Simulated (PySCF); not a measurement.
# CH3···C2H4···CH3: magnetic exchange

Aim: compute the magnetic exchange of CH3···C2H4···CH3.

Programs: PySCF 2.14.0, with routines of our own; each step states its level. All values are computed. Atoms count from 0.

### Step 1. The starting structure

14 atoms, charge 0, high-spin multiplicity 3; geometry from: GFN2-xTB fragments, placed rigidly.

The system (radical pair across a spacer): CH3···C2H4···CH3. The radical centres are 5.32 Å apart, tilted by 45 degrees; the spin sites are atoms 0, 1, 2, 3 (1 unpaired) and atoms 4, 5, 6, 7 (1 unpaired).

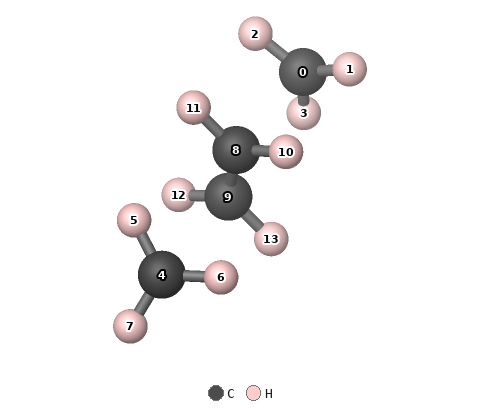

The starting geometry (carbon dark grey, hydrogen pink).

### Step 2. Magnetic exchange: CASSCF and SC-NEVPT2/def2-SVP (2,2)

What the job is given:

```
{"job": {"kind": "cas", "basis": "def2-SVP", "active": "magnetic", "zfs": true}, "charge": 0, "high_spin_multiplicity": 3, "spin_sites": [[[0, 1, 2, 3], 1], [[4, 5, 6, 7], 1]]}
C     -0.000000    -0.000000    -2.660700
H      0.651900    -0.845100    -2.661000
H      0.406000     0.987200    -2.661000
H     -1.058100    -0.141900    -2.661000
C     -0.000000    -0.000000     2.660700
H      0.461100     0.845100     2.199900
H      0.287200    -0.987200     2.373800
H     -0.748000     0.141900     3.409100
C      0.658100     0.000200     0.000400
C     -0.658200     0.000200     0.000200
H      1.228900    -0.914100     0.000600
H      1.229700     0.913800    -0.000900
H     -1.229700     0.913900     0.000600
H     -1.229000    -0.914000    -0.000800
```

Level: CASSCF and SC-NEVPT2/def2-SVP spin states, gas phase.

Started as:

```
$ OMP_NUM_THREADS=1 python exch_run.py task.json out
```

This one command runs all jobs of the session in turn.

Log:

```text
start orbitals: natural orbitals of the high-spin HF determinant (not converged)
active space: 2 electrons in 2 orbitals, 16 closed; orbitals optimised for multiplicities 3 1
macro   0  E = -156.9900187295  dE =  0.000e+00  |g| = 4.182e-02
macro   1  E = -156.9907459073  dE = -7.272e-04  |g| = 1.533e-02
macro   2  E = -156.9908768186  dE = -1.309e-04  |g| = 6.181e-03
macro   3  E = -156.9908847445  dE = -7.926e-06  |g| = 2.579e-03
macro   4  E = -156.9908867266  dE = -1.982e-06  |g| = 1.063e-03
macro   5  E = -156.9908869292  dE = -2.026e-07  |g| = 4.075e-04
macro   6  E = -156.9908869686  dE = -3.938e-08  |g| = 1.256e-04
CASSCF converged, mean energy = -156.9908869686
2S+1 = 3  root 0  E(CAS) = -156.98975247  E(NEVPT2) = -157.54217832  occupations 1.000 1.000
2S+1 = 1  root 0  E(CAS) = -156.99202147  E(NEVPT2) = -157.54477858  occupations 1.157 0.843
2S+1 = 1  root 1  E(CAS) = -156.57383269  E(NEVPT2) = -157.38163127  occupations 1.994 0.006
2S+1 = 1  root 2  E(CAS) = -156.54339182  E(NEVPT2) = -157.33952108  occupations 1.995 0.005
D(spin-spin) = -0.0278 cm-1, E/D = 0.030
D(spin-orbit) = 0.0000 cm-1, D(total) = -0.0278 cm-1, E/D = 0.030
```

It took 9 s on 1 thread of Arm Neoverse V1, shared host; peak memory 0.27 GiB.

Key values:

| quantity | value |
| --- | --- |
| J (CASSCF) | -249 cm⁻¹ |
| J (NEVPT2) | -285 cm⁻¹ |
| low less high spin (NEVPT2) | -1.6 kcal/mol |
| diradical index y0 | 0.84 |
| zero-field D | -0.028 cm⁻¹ |

Mulliken spin populations of the high-spin state:

C0 0.97; H1 0.01; H2 0.01; H3 0.01; C4 0.97; H5 0.01; H6 0.01; H7 0.01; C8 0.02; C9 0.00; H10 0.00; H11 0.00; H12 0.00; H13 0.00

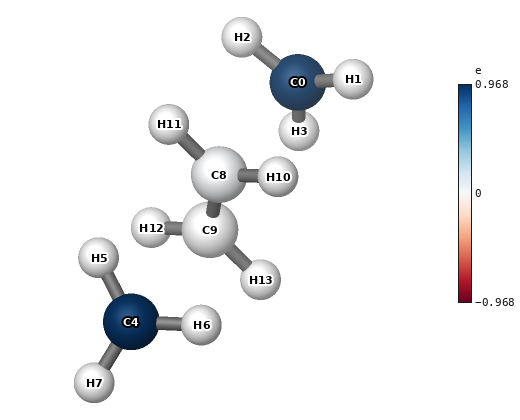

Mulliken spin populations of the high-spin state, as colours on the atoms.

### Step 3. Magnetic exchange: HF/def2-SVP

Settings changed since step 2:

```diff
@@ -1,2 +1,2 @@
-{"job": {"kind": "cas", "basis": "def2-SVP", "active": "magnetic", "zfs": true}, "charge": 0, "high_spin_multiplicity": 3, "spin_sites": [[[0, 1, 2, 3], 1], [[4, 5, 6, 7], 1]]}
+{"job": {"kind": "bs", "xc": "HF", "basis": "def2-SVP", "rks": true}, "charge": 0, "high_spin_multiplicity": 3, "spin_sites": [[[0, 1, 2, 3], 1], [[4, 5, 6, 7], 1]]}
 C     -0.000000    -0.000000    -2.660700
```

Level: HF/def2-SVP high-spin, broken-symmetry and restricted single points, gas phase.

Log:

```text
high-spin state, multiplicity 3
final grid: 98552 points
cycle   1  E = -156.9278485488  dE = -7.548e-02  |g| = 2.646e-01  |ddm| = 2.284e+00
cycle   2  E = -156.9895179987  dE = -6.167e-02  |g| = 8.490e-02  |ddm| = 3.321e-01
cycle   3  E = -156.9972942990  dE = -7.776e-03  |g| = 3.079e-02  |ddm| = 1.398e-01
cycle   4  E = -156.9984141678  dE = -1.120e-03  |g| = 1.476e-02  |ddm| = 4.225e-02
cycle   5  E = -156.9988949758  dE = -4.808e-04  |g| = 7.243e-03  |ddm| = 3.742e-02
cycle   6  E = -156.9990722439  dE = -1.773e-04  |g| = 5.453e-03  |ddm| = 2.047e-02
cycle   7  E = -156.9991881496  dE = -1.159e-04  |g| = 5.293e-03  |ddm| = 1.410e-02
cycle   8  E = -156.9992602696  dE = -7.212e-05  |g| = 5.289e-03  |ddm| = 8.690e-03
cycle   9  E = -156.9992455212  dE =  1.475e-05  |g| = 5.282e-03  |ddm| = 1.771e-03
cycle  10  E = -156.9985339416  dE =  7.116e-04  |g| = 4.524e-03  |ddm| = 9.163e-02
[... 15 cycles left out ...]
cycle  26  E = -156.9974779065  dE = -2.975e-05  |g| = 2.856e-03  |ddm| = 8.552e-03
cycle  27  E = -156.9979525243  dE = -4.746e-04  |g| = 3.845e-03  |ddm| = 1.182e-01
cycle  28  E = -156.9975034087  dE =  4.491e-04  |g| = 2.926e-03  |ddm| = 1.109e-01
cycle  29  E = -156.9974204529  dE =  8.296e-05  |g| = 2.945e-03  |ddm| = 2.365e-02
cycle  30  E = -156.9974435646  dE = -2.311e-05  |g| = 2.954e-03  |ddm| = 6.614e-03
cycle  31  E = -156.9974798465  dE = -3.628e-05  |g| = 2.954e-03  |ddm| = 1.038e-02
cycle  32  E = -156.9974721675  dE =  7.679e-06  |g| = 2.945e-03  |ddm| = 2.211e-03
cycle  33  E = -156.9965009184  dE =  9.712e-04  |g| = 7.377e-03  |ddm| = 1.857e-01
cycle  34  E = -156.9972079018  dE = -7.070e-04  |g| = 3.218e-03  |ddm| = 1.146e-01
cycle  35  E = -156.9971145476  dE =  9.335e-05  |g| = 3.683e-03  |ddm| = 2.107e-02
SCF not converged, last energy = -156.9971145476
restart with level shift 0.3
final grid: 98552 points
cycle   1  E = -156.9971345781  dE = -2.003e-05  |g| = 2.905e-03  |ddm| = 4.694e-03
cycle   2  E = -156.9971512564  dE = -1.668e-05  |g| = 2.768e-03  |ddm| = 3.694e-03
cycle   3  E = -156.9971804745  dE = -2.922e-05  |g| = 2.606e-03  |ddm| = 6.535e-03
cycle   4  E = -156.9972269575  dE = -4.648e-05  |g| = 2.427e-03  |ddm| = 1.092e-02
cycle   5  E = -156.9972720657  dE = -4.511e-05  |g| = 2.319e-03  |ddm| = 1.126e-02
cycle   6  E = -156.9973796012  dE = -1.075e-04  |g| = 2.555e-03  |ddm| = 2.936e-02
cycle   7  E = -156.9974220297  dE = -4.243e-05  |g| = 2.186e-03  |ddm| = 1.191e-02
cycle   8  E = -156.9975821272  dE = -1.601e-04  |g| = 3.255e-03  |ddm| = 4.655e-02
cycle   9  E = -156.9973450959  dE =  2.370e-04  |g| = 4.522e-03  |ddm| = 6.452e-02
cycle  10  E = -156.9973593755  dE = -1.428e-05  |g| = 2.543e-03  |ddm| = 5.390e-03
...
cycle  60  E = -156.9974824930  dE =  7.515e-04  |g| = 9.366e-03  |ddm| = 1.460e-01
cycle  61  E = -156.9972045301  dE =  2.780e-04  |g| = 7.679e-03  |ddm| = 8.373e-02
cycle  62  E = -156.9974328544  dE = -2.283e-04  |g| = 3.046e-03  |ddm| = 4.891e-02
cycle  63  E = -156.9971055951  dE =  3.273e-04  |g| = 6.378e-03  |ddm| = 7.676e-02
cycle  64  E = -156.9973666147  dE = -2.610e-04  |g| = 3.489e-03  |ddm| = 5.920e-02
cycle  65  E = -156.9973798457  dE = -1.323e-05  |g| = 2.724e-03  |ddm| = 5.020e-03
cycle  66  E = -156.9973876691  dE = -7.823e-06  |g| = 2.798e-03  |ddm| = 2.609e-03
cycle  67  E = -156.9972427677  dE =  1.449e-04  |g| = 4.323e-03  |ddm| = 3.610e-02
cycle  68  E = -156.9978291602  dE = -5.864e-04  |g| = 9.276e-03  |ddm| = 1.668e-01
cycle  69  E = -156.9979802411  dE = -1.511e-04  |g| = 4.160e-03  |ddm| = 2.389e-02
cycle  70  E = -156.9974464694  dE =  5.338e-04  |g| = 7.656e-03  |ddm| = 1.191e-01
SCF not converged, last energy = -156.9974464694

broken-symmetry state, M_S = 0, start: spins of the second site flipped
final grid: 98552 points
cycle   1  E = -156.9976368541  dE = -8.798e-03  |g| = 3.552e-02  |ddm| = 1.276e-01
cycle   2  E = -156.9989748136  dE = -1.338e-03  |g| = 1.830e-02  |ddm| = 5.058e-02
cycle   3  E = -156.9995762651  dE = -6.015e-04  |g| = 8.256e-03  |ddm| = 4.293e-02
cycle   4  E = -156.9997919007  dE = -2.156e-04  |g| = 4.976e-03  |ddm| = 2.608e-02
cycle   5  E = -156.9998684068  dE = -7.651e-05  |g| = 4.682e-03  |ddm| = 1.045e-02
cycle   6  E = -156.9999393352  dE = -7.093e-05  |g| = 4.726e-03  |ddm| = 9.492e-03
cycle   7  E = -156.9998521731  dE =  8.716e-05  |g| = 4.654e-03  |ddm| = 1.166e-02
cycle   8  E = -156.9988611452  dE =  9.910e-04  |g| = 3.738e-03  |ddm| = 1.648e-01
cycle   9  E = -156.9985910302  dE =  2.701e-04  |g| = 3.589e-03  |ddm| = 6.252e-02
cycle  10  E = -156.9982183218  dE =  3.727e-04  |g| = 3.766e-03  |ddm| = 8.535e-02
[... 15 cycles left out ...]
cycle  26  E = -156.9985094436  dE = -2.082e-04  |g| = 4.196e-03  |ddm| = 4.905e-02
cycle  27  E = -156.9984307693  dE =  7.867e-05  |g| = 3.327e-03  |ddm| = 2.027e-02
cycle  28  E = -156.9970422933  dE =  1.388e-03  |g| = 9.766e-03  |ddm| = 1.924e-01
cycle  29  E = -156.9983032013  dE = -1.261e-03  |g| = 3.414e-03  |ddm| = 1.638e-01
cycle  30  E = -156.9983100646  dE = -6.863e-06  |g| = 3.390e-03  |ddm| = 1.471e-03
cycle  31  E = -156.9984040352  dE = -9.397e-05  |g| = 3.163e-03  |ddm| = 2.099e-02
cycle  32  E = -156.9987640268  dE = -3.600e-04  |g| = 2.947e-03  |ddm| = 8.532e-02
cycle  33  E = -156.9976522419  dE =  1.112e-03  |g| = 6.122e-03  |ddm| = 2.126e-01
cycle  34  E = -156.9982252734  dE = -5.730e-04  |g| = 3.592e-03  |ddm| = 8.906e-02
cycle  35  E = -156.9977121191  dE =  5.132e-04  |g| = 5.818e-03  |ddm| = 8.176e-02
SCF not converged, last energy = -156.9977121191
restart with level shift 0.3
final grid: 98552 points
cycle   1  E = -156.9965508698  dE = -7.712e-03  |g| = 4.469e-02  |ddm| = 9.446e-02
cycle   2  E = -156.9984125203  dE = -1.862e-03  |g| = 2.466e-02  |ddm| = 5.143e-02
cycle   3  E = -156.9993098348  dE = -8.973e-04  |g| = 1.185e-02  |ddm| = 4.476e-02
cycle   4  E = -156.9996388746  dE = -3.290e-04  |g| = 5.674e-03  |ddm| = 3.046e-02
cycle   5  E = -156.9997448548  dE = -1.060e-04  |g| = 4.502e-03  |ddm| = 1.500e-02
cycle   6  E = -156.9998129758  dE = -6.812e-05  |g| = 4.360e-03  |ddm| = 9.963e-03
cycle   7  E = -156.9998547796  dE = -4.180e-05  |g| = 4.408e-03  |ddm| = 5.945e-03
cycle   8  E = -156.9998227180  dE =  3.206e-05  |g| = 4.473e-03  |ddm| = 4.343e-03
cycle   9  E = -156.9996401140  dE =  1.826e-04  |g| = 4.802e-03  |ddm| = 2.467e-02
cycle  10  E = -156.9995751706  dE =  6.494e-05  |g| = 4.435e-03  |ddm| = 9.885e-03
...
cycle  60  E = -156.9984316058  dE = -4.362e-04  |g| = 4.575e-03  |ddm| = 8.228e-02
cycle  61  E = -156.9985673065  dE = -1.357e-04  |g| = 3.354e-03  |ddm| = 3.145e-02
cycle  62  E = -156.9985682724  dE = -9.659e-07  |g| = 2.940e-03  |ddm| = 4.478e-03
cycle  63  E = -156.9985797018  dE = -1.143e-05  |g| = 2.959e-03  |ddm| = 2.976e-03
cycle  64  E = -156.9985648537  dE =  1.485e-05  |g| = 3.060e-03  |ddm| = 3.458e-03
cycle  65  E = -156.9988186916  dE = -2.538e-04  |g| = 4.244e-03  |ddm| = 6.071e-02
cycle  66  E = -156.9989732431  dE = -1.546e-04  |g| = 3.955e-03  |ddm| = 3.248e-02
cycle  67  E = -156.9981102922  dE =  8.630e-04  |g| = 1.119e-02  |ddm| = 1.709e-01
cycle  68  E = -156.9970568829  dE =  1.053e-03  |g| = 1.476e-02  |ddm| = 1.326e-01
cycle  69  E = -156.9983308729  dE = -1.274e-03  |g| = 7.703e-03  |ddm| = 1.659e-01
cycle  70  E = -156.9986524530  dE = -3.216e-04  |g| = 5.413e-03  |ddm| = 7.272e-02
SCF not converged, last energy = -156.9986524530

<S^2> high spin = 2.0671, broken symmetry = 1.0487
E(HS) - E(BS) = 264.68 cm-1
J_noodleman = -264.68 cm-1
J_unprojected = -132.34 cm-1
J_yamaguchi = -259.90 cm-1

restricted closed-shell singlet
final grid: 98552 points
cycle   1  E = -156.6363831987  dE =  1.314e-01  |g| = 7.414e-01  |ddm| = 1.169e+00
cycle   2  E = -156.3825493301  dE =  2.538e-01  |g| = 1.117e+00  |ddm| = 1.871e+00
cycle   3  E = -156.8404512861  dE = -4.579e-01  |g| = 9.525e-02  |ddm| = 1.213e+00
cycle   4  E = -156.8462655934  dE = -5.814e-03  |g| = 3.616e-02  |ddm| = 1.707e-01
cycle   5  E = -156.8478008947  dE = -1.535e-03  |g| = 1.683e-02  |ddm| = 9.982e-02
cycle   6  E = -156.8481500191  dE = -3.491e-04  |g| = 4.008e-03  |ddm| = 6.477e-02
cycle   7  E = -156.8481759620  dE = -2.594e-05  |g| = 1.897e-03  |ddm| = 1.820e-02
cycle   8  E = -156.8481794311  dE = -3.469e-06  |g| = 1.032e-03  |ddm| = 6.995e-03
cycle   9  E = -156.8481802393  dE = -8.082e-07  |g| = 3.659e-04  |ddm| = 3.206e-03
cycle  10  E = -156.8481803829  dE = -1.436e-07  |g| = 9.408e-05  |ddm| = 1.660e-03
cycle  11  E = -156.8481803905  dE = -7.600e-09  |g| = 3.556e-05  |ddm| = 2.738e-04
converged SCF energy = -156.8481803905
```

Wall time 7.6 s (1 thread of Arm Neoverse V1, shared host); peak memory 0.27 GiB.

Diagnosis: the SCF of the high-spin and the broken-symmetry state did not converge, so J is no result here.

### Step 4. Magnetic exchange: r2SCAN/def2-SVP

Settings changed since step 3:

```diff
@@ -1,2 +1,2 @@
-{"job": {"kind": "bs", "xc": "HF", "basis": "def2-SVP", "rks": true}, "charge": 0, "high_spin_multiplicity": 3, "spin_sites": [[[0, 1, 2, 3], 1], [[4, 5, 6, 7], 1]]}
+{"job": {"kind": "bs", "xc": "r2SCAN", "grid": 2, "basis": "def2-SVP", "rks": true}, "charge": 0, "high_spin_multiplicity": 3, "spin_sites": [[[0, 1, 2, 3], 1], [[4, 5, 6, 7], 1]]}
 C     -0.000000    -0.000000    -2.660700
```

With the program's defaults for keys left out, this is: r2SCAN/def2-SVP high-spin, broken-symmetry and restricted single points, gas phase.

Log:

```text
high-spin state, multiplicity 3
coarse grid: 45440 points
cycle   1  E = -157.9489789167  dE = -2.447e-01  |g| = 2.970e-01  |ddm| = 2.398e+00
cycle   2  E = -157.9474745785  dE =  1.504e-03  |g| = 3.186e-01  |ddm| = 6.053e-01
cycle   3  E = -158.0047471724  dE = -5.727e-02  |g| = 2.032e-02  |ddm| = 3.281e-01
cycle   4  E = -158.0049464260  dE = -1.993e-04  |g| = 1.701e-02  |ddm| = 4.684e-02
cycle   5  E = -158.0051280783  dE = -1.817e-04  |g| = 4.303e-03  |ddm| = 1.944e-02
cycle   6  E = -158.0051413115  dE = -1.323e-05  |g| = 4.877e-03  |ddm| = 1.153e-02
cycle   7  E = -158.0051583337  dE = -1.702e-05  |g| = 1.433e-03  |ddm| = 5.634e-03
cycle   8  E = -158.0051651644  dE = -6.831e-06  |g| = 8.931e-04  |ddm| = 5.726e-03
final grid: 98552 points
cycle   9  E = -158.0061884124  dE = -3.298e-06  |g| = 1.189e-03  |ddm| = 4.203e-03
cycle  10  E = -158.0061873193  dE =  1.093e-06  |g| = 2.297e-03  |ddm| = 4.191e-03
cycle  11  E = -158.0061903691  dE = -3.050e-06  |g| = 4.374e-04  |ddm| = 2.332e-03
cycle  12  E = -158.0061907760  dE = -4.069e-07  |g| = 3.615e-04  |ddm| = 1.154e-03
cycle  13  E = -158.0061913315  dE = -5.555e-07  |g| = 1.342e-04  |ddm| = 2.209e-03
cycle  14  E = -158.0061914216  dE = -9.007e-08  |g| = 8.649e-05  |ddm| = 9.275e-04
cycle  15  E = -158.0061914400  dE = -1.835e-08  |g| = 2.995e-05  |ddm| = 4.810e-04
cycle  16  E = -158.0061914410  dE = -1.038e-09  |g| = 4.267e-06  |ddm| = 9.746e-05
converged SCF energy = -158.0061914410

broken-symmetry state, M_S = 0, start: spins of the second site flipped
final grid: 98552 points
cycle   1  E = -158.0082693260  dE = -7.850e-03  |g| = 1.791e-02  |ddm| = 2.046e-01
cycle   2  E = -158.0081550322  dE =  1.143e-04  |g| = 2.828e-02  |ddm| = 5.256e-02
cycle   3  E = -158.0086222008  dE = -4.672e-04  |g| = 7.202e-03  |ddm| = 3.324e-02
cycle   4  E = -158.0086674970  dE = -4.530e-05  |g| = 5.664e-03  |ddm| = 1.405e-02
cycle   5  E = -158.0087055829  dE = -3.809e-05  |g| = 1.687e-03  |ddm| = 1.087e-02
cycle   6  E = -158.0087197743  dE = -1.419e-05  |g| = 9.551e-04  |ddm| = 9.040e-03
cycle   7  E = -158.0087251375  dE = -5.363e-06  |g| = 4.886e-04  |ddm| = 7.016e-03
cycle   8  E = -158.0087260155  dE = -8.780e-07  |g| = 2.197e-04  |ddm| = 3.225e-03
cycle   9  E = -158.0087260854  dE = -6.993e-08  |g| = 2.776e-05  |ddm| = 8.973e-04
cycle  10  E = -158.0087260861  dE = -7.277e-10  |g| = 9.030e-06  |ddm| = 7.892e-05
converged SCF energy = -158.0087260861

<S^2> high spin = 2.0187, broken symmetry = 0.9761
E(HS) - E(BS) = 556.29 cm-1
J_noodleman = -556.29 cm-1
J_unprojected = -278.15 cm-1
J_yamaguchi = -533.59 cm-1

restricted closed-shell singlet
final grid: 98552 points
cycle   1  E = -157.1134843809  dE =  7.454e-01  |g| = 1.353e+00  |ddm| = 1.896e+00
cycle   2  E = -140.8747691307  dE =  1.624e+01  |g| = 5.748e+00  |ddm| = 1.392e+01
cycle   3  E = -156.6878259751  dE = -1.581e+01  |g| = 1.827e+00  |ddm| = 1.366e+01
cycle   4  E = -157.5733802376  dE = -8.856e-01  |g| = 7.797e-01  |ddm| = 1.141e+00
cycle   5  E = -157.5141217092  dE =  5.926e-02  |g| = 8.323e-01  |ddm| = 1.998e+00
cycle   6  E = -157.7213459186  dE = -2.072e-01  |g| = 6.531e-01  |ddm| = 5.730e-01
cycle   7  E = -157.8516757052  dE = -1.303e-01  |g| = 4.912e-01  |ddm| = 3.751e-01
cycle   8  E = -157.5106846518  dE =  3.410e-01  |g| = 8.262e-01  |ddm| = 8.459e-01
cycle   9  E = -157.7133630099  dE = -2.027e-01  |g| = 6.647e-01  |ddm| = 5.200e-01
cycle  10  E = -157.6376641015  dE =  7.570e-02  |g| = 7.202e-01  |ddm| = 1.967e-01
cycle  11  E = -157.5906088008  dE =  4.706e-02  |g| = 7.503e-01  |ddm| = 1.307e-01
cycle  12  E = -157.6667107808  dE = -7.610e-02  |g| = 6.982e-01  |ddm| = 2.008e-01
cycle  13  E = -157.7297226317  dE = -6.301e-02  |g| = 6.238e-01  |ddm| = 1.726e+00
cycle  14  E = -157.6626797401  dE =  6.704e-02  |g| = 7.020e-01  |ddm| = 1.729e+00
cycle  15  E = -157.7580450148  dE = -9.537e-02  |g| = 6.236e-01  |ddm| = 2.410e-01
cycle  16  E = -157.6842356751  dE =  7.381e-02  |g| = 6.878e-01  |ddm| = 1.867e-01
cycle  17  E = -157.7369376501  dE = -5.270e-02  |g| = 6.436e-01  |ddm| = 1.441e-01
cycle  18  E = -157.7464565194  dE = -9.519e-03  |g| = 6.372e-01  |ddm| = 8.485e-02
cycle  19  E = -157.7743535724  dE = -2.790e-02  |g| = 6.075e-01  |ddm| = 1.469e-01
cycle  20  E = -157.8183356291  dE = -4.398e-02  |g| = 5.582e-01  |ddm| = 1.670e-01
cycle  21  E = -157.7985779001  dE =  1.976e-02  |g| = 5.690e-01  |ddm| = 1.154e-01
cycle  22  E = -157.7429570000  dE =  5.562e-02  |g| = 6.368e-01  |ddm| = 1.501e+00
cycle  23  E = -157.8836800002  dE = -1.407e-01  |g| = 4.396e-01  |ddm| = 1.313e+00
cycle  24  E = -157.8427201651  dE =  4.096e-02  |g| = 5.126e-01  |ddm| = 1.701e-01
cycle  25  E = -157.6965671488  dE =  1.462e-01  |g| = 6.881e-01  |ddm| = 3.774e-01
cycle  26  E = -157.6951631833  dE =  1.404e-03  |g| = 6.742e-01  |ddm| = 5.773e-02
cycle  27  E = -157.7711046356  dE = -7.594e-02  |g| = 6.138e-01  |ddm| = 2.245e-01
cycle  28  E = -157.7409784142  dE =  3.013e-02  |g| = 6.462e-01  |ddm| = 1.420e-01
cycle  29  E = -157.6542415089  dE =  8.674e-02  |g| = 7.073e-01  |ddm| = 2.317e-01
cycle  30  E = -157.8929837336  dE = -2.387e-01  |g| = 4.193e-01  |ddm| = 6.469e-01
cycle  31  E = -157.9046476351  dE = -1.166e-02  |g| = 3.733e-01  |ddm| = 9.020e-01
cycle  32  E = -157.9633488838  dE = -5.870e-02  |g| = 1.111e-01  |ddm| = 5.706e-01
cycle  33  E = -157.9671102850  dE = -3.761e-03  |g| = 5.955e-02  |ddm| = 6.337e-02
cycle  34  E = -157.9683205041  dE = -1.210e-03  |g| = 2.278e-02  |ddm| = 3.948e-02
cycle  35  E = -157.9685144501  dE = -1.939e-04  |g| = 7.407e-03  |ddm| = 1.739e-02
SCF not converged, last energy = -157.9685144501
restart with level shift 0.3
final grid: 98552 points
cycle   1  E = -157.6437149445  dE =  2.152e-01  |g| = 1.008e+00  |ddm| = 1.234e+00
cycle   2  E = -157.2441165758  dE =  3.996e-01  |g| = 1.445e+00  |ddm| = 1.880e+00
cycle   3  E = -157.6617883705  dE = -4.177e-01  |g| = 7.880e-01  |ddm| = 6.402e-01
cycle   4  E = -157.8834758311  dE = -2.217e-01  |g| = 3.912e-01  |ddm| = 4.910e-01
cycle   5  E = -157.9438420920  dE = -6.037e-02  |g| = 2.037e-01  |ddm| = 2.619e-01
cycle   6  E = -157.9492932022  dE = -5.451e-03  |g| = 1.971e-01  |ddm| = 8.693e-02
cycle   7  E = -157.9506976028  dE = -1.404e-03  |g| = 1.981e-01  |ddm| = 4.550e-02
cycle   8  E = -157.9508958755  dE = -1.983e-04  |g| = 2.010e-01  |ddm| = 1.958e-02
cycle   9  E = -157.9482087800  dE =  2.687e-03  |g| = 2.190e-01  |ddm| = 1.989e-02
cycle  10  E = -157.9592169739  dE = -1.101e-02  |g| = 1.396e-01  |ddm| = 7.480e-02
...
cycle  53  E = -157.9685316457  dE =  1.829e-07  |g| = 3.545e-03  |ddm| = 2.642e-04
cycle  54  E = -157.9685315527  dE =  9.308e-08  |g| = 3.577e-03  |ddm| = 1.238e-04
cycle  55  E = -157.9685315421  dE =  1.059e-08  |g| = 3.584e-03  |ddm| = 1.927e-04
cycle  56  E = -157.9685312168  dE =  3.253e-07  |g| = 3.695e-03  |ddm| = 2.162e-04
cycle  57  E = -157.9685321959  dE = -9.791e-07  |g| = 3.336e-03  |ddm| = 5.079e-04
cycle  58  E = -157.9685360500  dE = -3.854e-06  |g| = 1.276e-03  |ddm| = 2.176e-03
cycle  59  E = -157.9685369179  dE = -8.678e-07  |g| = 4.061e-04  |ddm| = 1.380e-03
cycle  60  E = -157.9685370420  dE = -1.241e-07  |g| = 1.392e-04  |ddm| = 6.219e-04
cycle  61  E = -157.9685370588  dE = -1.678e-08  |g| = 6.931e-05  |ddm| = 3.018e-04
cycle  62  E = -157.9685370623  dE = -3.500e-09  |g| = 7.245e-05  |ddm| = 1.581e-04
level shift removed, Fock matrix diagonalised once more
converged SCF energy = -157.9685370623
```

Wall time 2 min (1 thread of Arm Neoverse V1, shared host); peak memory 0.45 GiB.

From this job:

| quantity | value |
| --- | --- |
| J (Yamaguchi) | -534 cm⁻¹ |
| low less high spin, projected | -3.1 kcal/mol |
| closed shell less high spin (no spin gap: the broken-symmetry state lies far lower) | 23.6 kcal/mol |

(Continued in part 2 of 2.)
